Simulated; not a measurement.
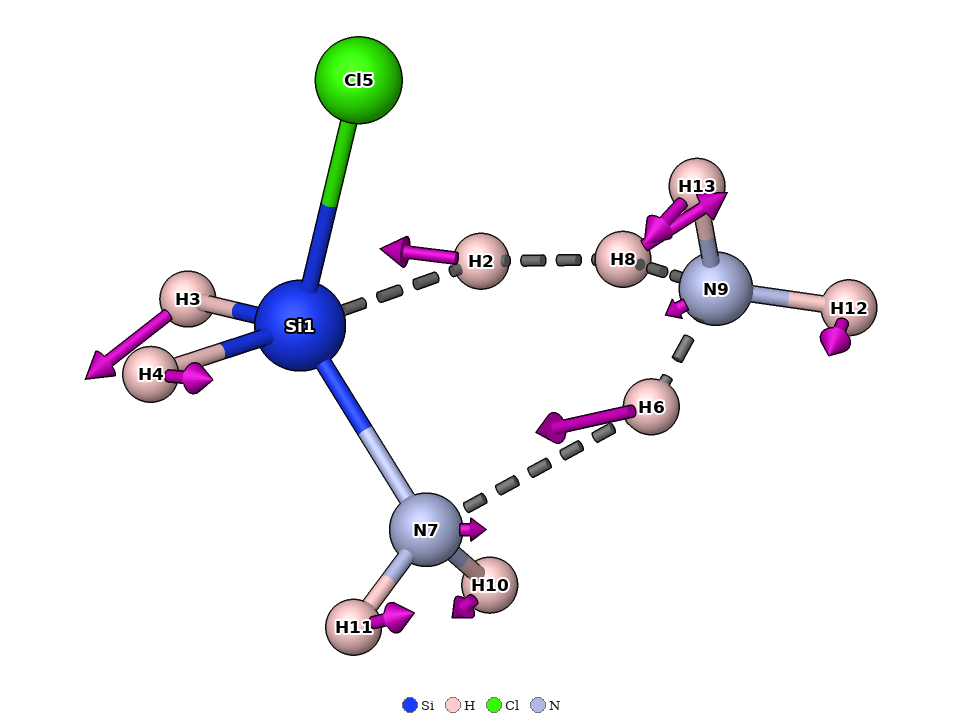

The arrows show one normal mode. Broken sticks mark bonds that form or break. Harmonic vibrations computed with RKS PBE0-D4/def2-TZVP at a stationary point of the same level. It is a saddle point of order 1.

> Estimate its harmonic wavenumber.

231i cm⁻¹; it is mode 1 of 33 counted from the lowest. It is the reaction coordinate: H2–H8 forms (1.27 Å), H6–N9 forms (1.04 Å), Si1–H2 breaks (1.66 Å), H6–N7 breaks (2.01 Å), H8–N9 breaks (1.12 Å), or the reverse.

The PBE0-D4/def2-TZVP vibrational analysis behind this (13 atoms in its input) took 95 s of wall time on 8 threads of Arm Neoverse V1. The host was shared, and the program was a development build.
